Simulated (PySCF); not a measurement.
C$_{3}$H$_{5}$FN$_{2}$Si

```xyz
12

N    -1.7399   -0.0622    2.1514
C    -1.5779   -0.2381    1.0349
C    -1.3458   -0.4209   -0.3856
F    -2.5360   -0.4137   -1.0748
C    -0.4479    0.7090   -0.8850
N     0.7575    0.8512   -0.6366
Si    1.9449    0.0156    0.2992
H    -0.8697   -1.3968   -0.5581
H    -0.9766    1.4303   -1.5086
H     1.5184   -1.2481    0.9144
H     2.9852   -0.2242   -0.6944
H     2.2889    0.9973    1.3173
```

Geometry: GFN2-xTB.

Method: PySCF, PBE0/pcSseg-1, SCF density, gas phase, non-relativistic.

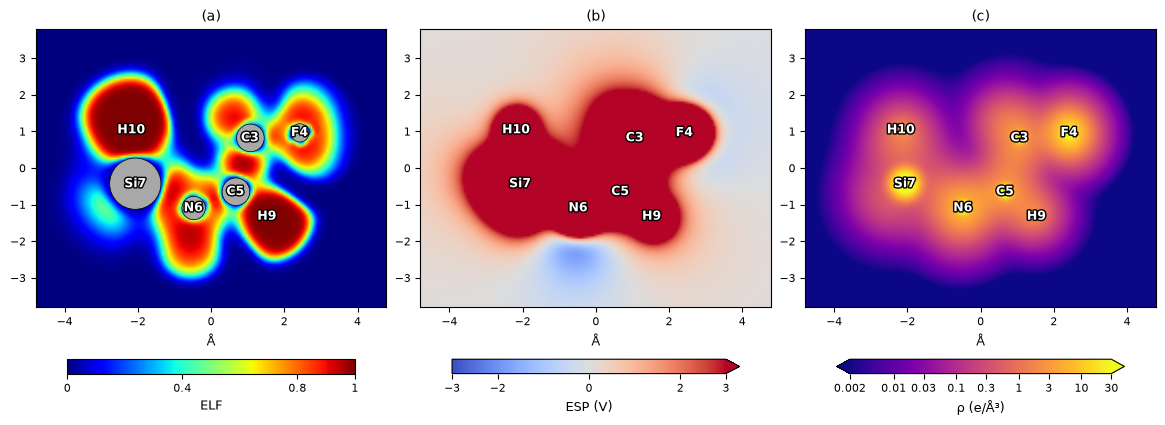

Figure 1. (a) ELF; (b) molecular electrostatic potential; (c) electron density on the plane of atoms N6, Si7 and H10. Grey discs cover the atomic cores in the ELF map.

Q: What does the map show?

A: Atoms in the plane: C, F, N, Si and H.
C–F (1.38 Å): ρ at the midpoint is about 2.1 e/Å³, with its minimum of 1.7 e/Å³ about 0.5 Å from C; the ELF peaks at about 0.85 between the atoms; a shared but strongly polarised pair.
Si–N (1.73 Å): ρ is about 1.1 e/Å³ halfway; the ELF peaks at about 0.90 between the atoms (a shared but strongly polarised pair).
C–H (1.09 Å): the density is about 2.1 e/Å³ at the midpoint; the ELF climbs to about 1 towards the hydrogen, as it does in any bond to H: a covalent bond by its length.
C–N (1.24 Å): the density is about 2.9 e/Å³ at the midpoint; the ELF peaks at about 0.90 between the atoms (a multiple bond).
C–C (1.53 Å): ρ is about 1.7 e/Å³ halfway; the ELF peaks at about 0.95 between the atoms (a shared electron pair).
The ELF also peaks beside N6 and F4, away from the bonds: lone-pair regions.
In this plane, outside the dense part of the molecule, the potential is most negative (−1.8 V) near N6.

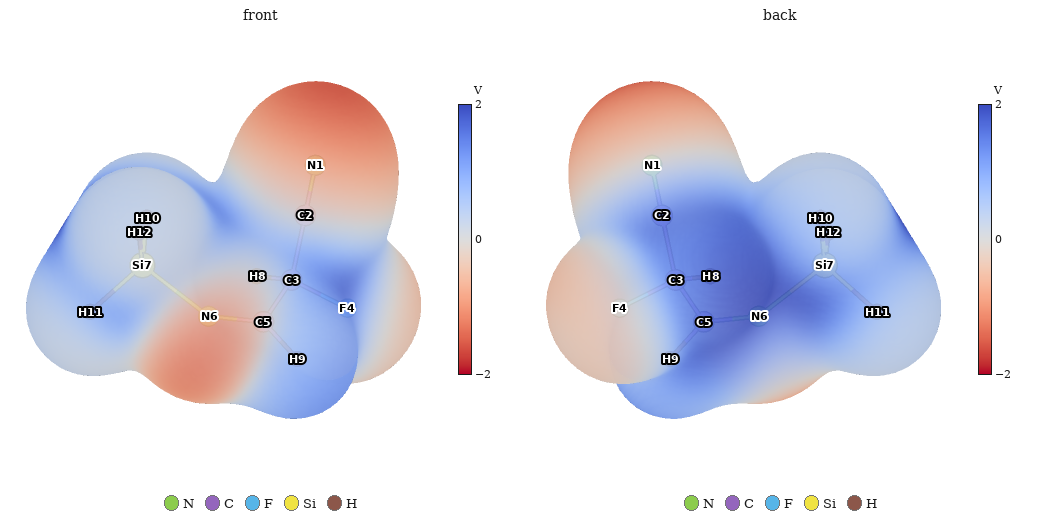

Figure 2. The molecular electrostatic potential painted on the density surface at 0.002 e/bohr³, seen from the front and from behind; red is negative and blue positive.

Q: Where is the surface potential most negative and most positive?

A: The most negative region (about −1.5 V, or −35 kcal/mol for a unit charge) lies over N1, the most positive (about +1.9 V, or +44 kcal/mol for a unit charge) over Si7 and H8. N1 is a likely acceptor of a hydrogen bond.

Q: What dipole moment does the calculation give?

A: Its dipole moment is 2.65 D.

The PBE0/pcSseg-1 NMR shielding run behind this (12 atoms in its input) took 37 s of wall time on one thread of Arm Neoverse N1, with a peak memory of 0.71 GiB. The host was shared, so the time is rough.
